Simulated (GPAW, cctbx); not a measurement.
# Convergence of structure factors with the cutoff: Ca₃PbO

Ca₃PbO (space group Pm3̄m, No. 221), a = 4.878 Å. Three structure factors of the conventional cell, by PBE in GPAW, with cutoffs from 250 eV to 750 eV on a 5 × 5 × 5 mesh. The geometry is the one relaxed with PBE.

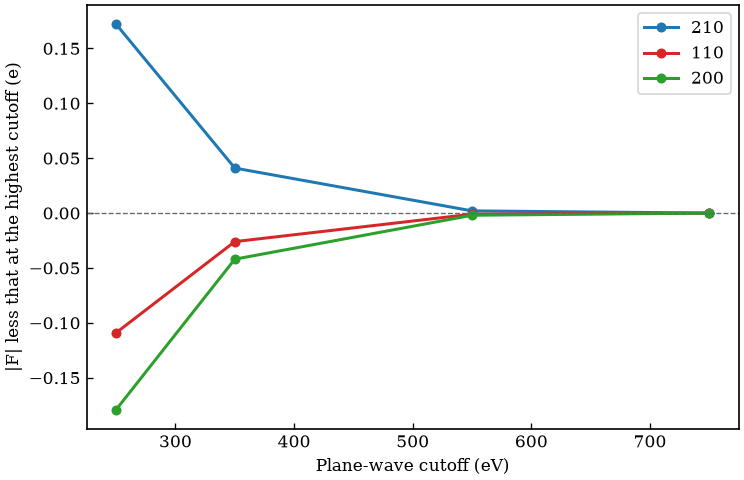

At 250 eV the worst of the three is off by 0.179 e from the last run. From 550 eV on, all three stay within 0.005 e of it. Bonding changes these structure factors by 0.48, 0.38 and 0.34 e, against which the error of the coarsest run isn't small.

Values given without a source come from calculations.

What the underlying runs cost (Ca3PbO), on shared hosts:

| program | run | level | atoms | k-mesh | cutoff | hardware | runs | wall time |
| --- | --- | --- | --- | --- | --- | --- | --- | --- |
| GPAW | SCF and density | PBE | 5 | 5×5×5 | 550 eV | 4 MPI ranks of Arm Neoverse V2 | 1 | 8.6 s |
| cctbx | structure factors | – | – | – | – | 1 thread of Arm Neoverse V2 | 3 | 0.22 to 0.24 s each |
| GPAW | SCF and density | PBE | 5 | 5×5×5 | 250 eV | 4 MPI ranks of Arm Neoverse V2 | 1 | 5.1 s |
| GPAW | SCF and density | PBE | 5 | 5×5×5 | 350 eV | 4 MPI ranks of Arm Neoverse V2 | 1 | 6.2 s |
| GPAW | SCF and density | PBE | 5 | 5×5×5 | 750 eV | 4 MPI ranks of Arm Neoverse V2 | 1 | 10 s |

Each time is that of one step. Some steps read the files of earlier runs, which need not all be listed here.
